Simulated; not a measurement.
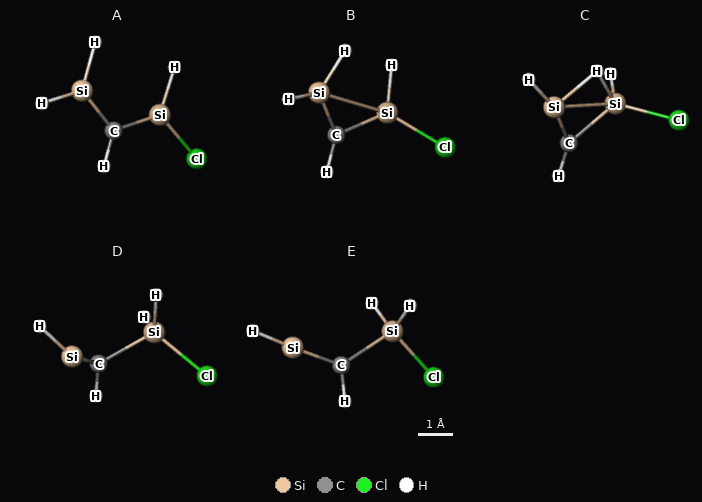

5 geometries from one relaxation of CH4ClSi2 (charge +1), in shuffled order. The picture is a ball-and-stick view, seen at a tilt.

The run was meant to prepare an end point of a later path (hydrogen shift) calculation, from a guessed geometry; whether the relaxed structure still is that end point isn't judged here.

Method: RKS LDA/def2-SVP. (no spin polarisation; force threshold 0.02 eV/Å; at most 50 steps)

Put them in the order of the run, from the start to the converged end.

E, D, C, B, A. They are steps 0, 13, 23, 32, 39, at +52.1 kcal/mol, +44.6 kcal/mol, +21.3 kcal/mol, +8.99 kcal/mol relative to the last. The largest move after the best rigid fit is that of an H atom, 2.57 Å. By element the largest moves are H 2.57 Å, Si 0.94 Å, Cl 0.81 Å, C 0.23 Å. Some distances before and after: H–Si 3.755 → 1.496 Å, H–Si 1.458 → 3.380 Å, Si–Si 3.404 → 3.039 Å, C–Si 1.995 → 1.748 Å. New bonds form, among them: H–Si (3.76 → 1.50 Å). Bonds break, among them: H–Si (1.46 → 3.38 Å). Among the angles between lasting bonds that change: C–Si–H 177.6° → 121.7°, C–Si–H 104.3° → 122.4°, C–Si–Cl 105.3° → 122.7°. After 37 accepted moves (39 points after the start) the energy has fallen by 52.1 kcal/mol. The largest force component goes from 2.6 to 0.018 eV/Å. The line search rejected the trial steps at points 16, 25 of the run, counted from 0. The forces were under the threshold at step 6 (counted from 0), but the run went on from there. Cost: 29 s on 2 threads of Intel(R) Xeon(R) Platinum 8488C (Sapphire Rapids), on a shared host, peak memory 0.14 GiB.
